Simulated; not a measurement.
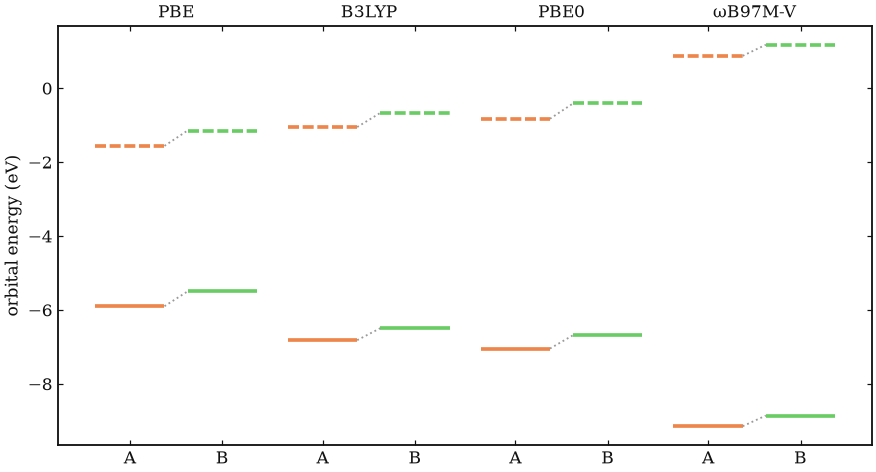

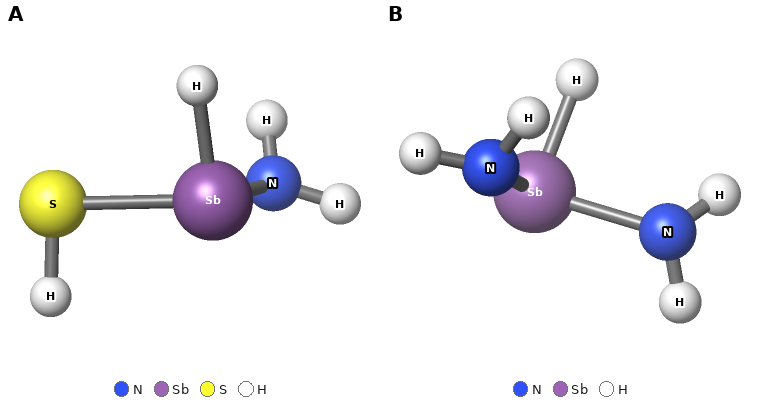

One change: A, SbNH₄S (SMILES [NH2][SbH][SH]), becomes B, SbN₂H₅ (SMILES [NH2][SbH][NH2]). SH on Sb is replaced by NH₂. HOMO (solid) and LUMO (dashed) computed in def2-TZVPP at PBE0-D4/def2-TZVP geometries, both minima by their frequencies, gas phase. Empty levels above zero depend strongly on the basis.

What does the change do to HOMO and LUMO?

PBE: the HOMO rises by 0.40 eV, the LUMO rises by 0.42 eV, and the separation goes from 4.34 to 4.35 eV. B3LYP: the HOMO rises by 0.32 eV, the LUMO rises by 0.38 eV, and the separation goes from 5.77 to 5.83 eV. PBE0: the HOMO rises by 0.36 eV, the LUMO rises by 0.42 eV, and the separation goes from 6.22 to 6.27 eV. ωB97M-V: the HOMO rises by 0.29 eV, the LUMO rises by 0.30 eV, and the separation goes from 10.02 to 10.03 eV.

Do the functionals agree on the effect?

They agree on the direction for both levels; the HOMO shift lies between 0.29 and 0.40 eV and the LUMO shift between 0.30 and 0.42 eV, while the separations themselves differ by up to 5.7 eV between functionals.

Known limits of this run: core potentials past krypton; spin-orbit coupling is left out, and with Sb it can shift these values.
